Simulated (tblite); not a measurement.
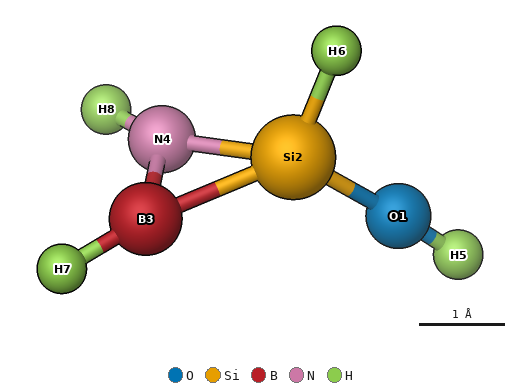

*The structure (ball-and-stick view, seen on its broad side; atoms are numbered from 1 in the order of the input).*

## Frequency calculation, with input and output: BSiNH4O

System: BSiNH4O.
Method: GFN1-xTB, R-SCC (tblite 0.8.0).

The geometry was optimised with GFN1-xTB.

The input (calc.py)
```python
import json
import numpy as np
from tblite.interface import Calculator
from tblite.interface import symbols_to_numbers
from ase.data import atomic_masses

symbols = list(map(str, np.loadtxt("geom.xyz", skiprows=2, usecols=0, dtype=str, ndmin=1)))
numbers = np.array(symbols_to_numbers(symbols))
positions = np.loadtxt("geom.xyz", skiprows=2, usecols=(1, 2, 3), ndmin=2) / 0.5291772

xtb = Calculator("GFN1-xTB", numbers, positions, charge=0, uhf=0)
xtb.set("verbosity", 0)
xtb.set("accuracy", 0.01)
wfn = xtb.singlepoint()
h = 0.005  # bohr
n = positions.size
H, D = np.zeros((n, n)), np.zeros((n, 3))
for a in range(n):
    g, d = [], []
    for sign in (1, -1):
        x = positions.ravel().copy()
        x[a] += sign * h
        xtb.update(x.reshape(-1, 3))
        y = xtb.singlepoint()
        g.append(y.get('gradient').ravel())
        d.append(y.get('dipole'))
    H[a], D[a] = (g[0] - g[1]) / (2 * h), (d[0] - d[1]) / (2 * h)
mass = np.repeat(atomic_masses[numbers], 3)
H = (H + H.T) / 2 / np.sqrt(np.outer(mass, mass))
# project out translations and rotations
com = positions - atomic_masses[numbers] @ positions / atomic_masses[numbers].sum()
T = [np.tile(v, len(numbers)) for v in np.eye(3)] + [np.cross(com, v).ravel() for v in np.eye(3)]
U, sv, _ = np.linalg.svd((np.array(T) * np.sqrt(mass)).T)
Q = U[:, (sv > 1e-3 * sv.max()).sum():]
w, V = np.linalg.eigh(Q.T @ H @ Q)
freq = np.sign(w) * np.sqrt(np.abs(w)) * 5140.487
inten = (((Q @ V).T / np.sqrt(mass)) @ D) ** 2
inten = inten.sum(axis=1) * 974.88
print(f"E = {wfn.get('energy'):.8f} Eh, max gradient {np.abs(wfn.get('gradient')).max():.2e} Eh/bohr")
print("mode   frequency/cm^-1   IR/(km/mol)")
for i, (v, s) in enumerate(zip(freq, inten), 1):
    print(f"{i:4d} {v:14.2f} {s:14.3f}")
zpe = freq[freq > 0].sum() / 2 / 219474.63
print(f"imaginary modes: {(freq < -10).sum()}, zero-point energy {zpe:.6f} Eh = {zpe * 27.211386:.4f} eV")
out = {k: np.asarray(wfn.get(k)).tolist() for k in ("energy", "gradient", "charges", "dipole", "orbital-energies", "orbital-occupations")}
out.update(symbols=symbols, positions=(positions * 0.529177210903).tolist(), frequencies=freq.tolist(), intensities=inten.tolist(), zpe=zpe)
json.dump(out, open("results.json", "w"))
```

File geom.xyz
```
8
start geometry
O     -0.798491     1.269970    -1.171552
Si     0.041575     0.713510     0.077607
B      1.136333    -0.846607     0.125539
N     -0.204021    -0.940327     0.670777
H     -1.266455     1.565379    -1.939760
H     -0.170301     1.676980     1.125070
H      1.937994    -1.714997     0.022415
H     -0.676644    -1.723919     1.089904
```

Launched with:
```bash
python calc.py
```

Output
```
E = -13.38208169 Eh, max gradient 2.94e-05 Eh/bohr
mode   frequency/cm^-1   IR/(km/mol)
   1         206.11         11.040
   2         229.33         42.674
   3         330.82        195.466
   4         425.53        236.573
   5         492.81         80.554
   6         589.90         47.185
   7         647.46         18.493
   8         726.91         62.548
   9         785.02        129.941
  10         799.28        217.087
  11         881.52         76.851
  12         959.98        289.781
  13        1062.24        170.910
  14        1169.21        142.332
  15        2256.35        244.544
  16        2519.43        238.456
  17        3482.87          1.144
  18        3818.03        104.447
imaginary modes: 0, zero-point energy 0.048714 Eh = 1.3256 eV
```

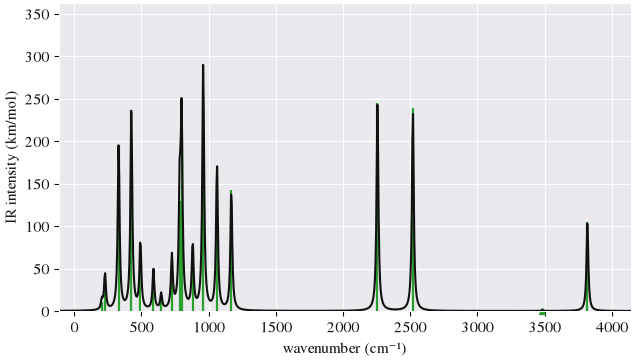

*Harmonic infrared spectrum, unscaled: sticks (degenerate modes added up, dark ones marked on the axis) with a Lorentzian envelope of 16 cm⁻¹ full width, scaled to the tallest stick.*

18 modes from 206 to 3818 cm⁻¹, none imaginary. The strongest line is at 960 cm⁻¹ (290 km/mol).

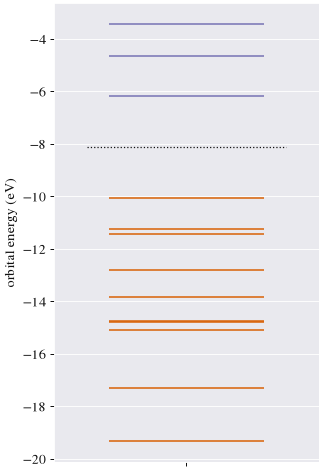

*Orbital energies near the frontier; the dotted line parts filled from empty levels, and levels within 0.02 eV of each other stand side by side.*

Highest filled −10.05 eV, lowest empty −6.16 eV, 3.89 eV apart.

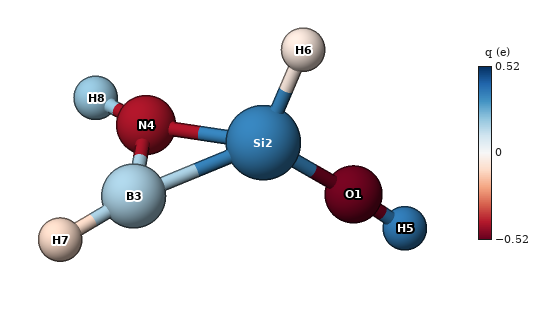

*Mulliken charges, as the colour of each atom (ball-and-stick view, seen at a tilt; atoms are numbered from 1 in the order of the input).*

By element: O −0.50, Si +0.35, B +0.17, N −0.42 and H −0.10 to +0.36 e.

Results in brief

| quantity | value |
| --- | --- |
| outcome | converged |
| total energy | −13.382082 hartree |
| basis functions | 29 |
| largest force | 0.002 eV/Å |
| HOMO | −10.05 eV |
| LUMO | −6.16 eV |
| zero-point energy | 0.048714 hartree |
| dipole moment | 2.40 D |
| wavenumbers, lowest and highest | 206 and 3818 cm⁻¹ |
| hardware | 1 thread of Intel Xeon @ 2.70GHz, 189 GiB of memory available, shared host |
| peak memory | 0.067 GiB |

The tblite run behind this (8 atoms in its input) took 0.37 s of wall time on one thread of Intel Xeon at 2.7 GHz. The machine was shared, so the time is rough.
